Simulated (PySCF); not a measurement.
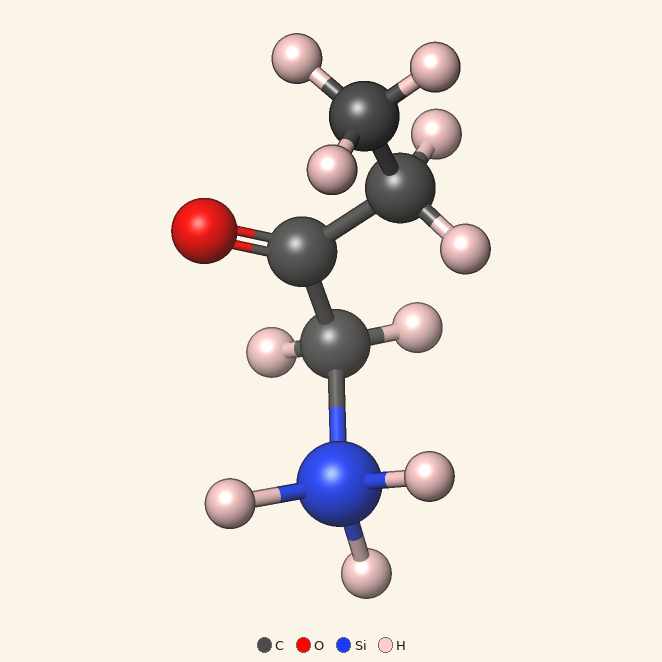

The geometry was computed by an optimisation with GFN2-xTB. No frequency run is at hand to confirm it as a minimum.

Give the structural formula.

SMILES: CCC(=O)C[SiH3]

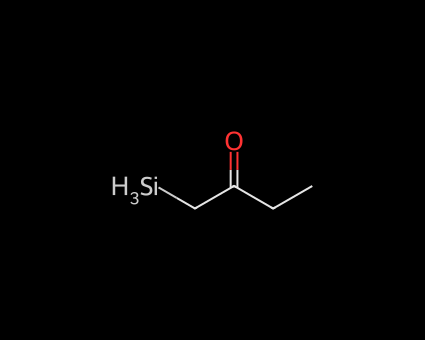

The TDDFT CAM-B3LYP/def2-SVPD run behind this (16 atoms in its input) needed 70 s of wall time on one thread of Intel Xeon at 2.7 GHz, with a peak memory of 0.94 GiB. The host was shared, so the time is rough.
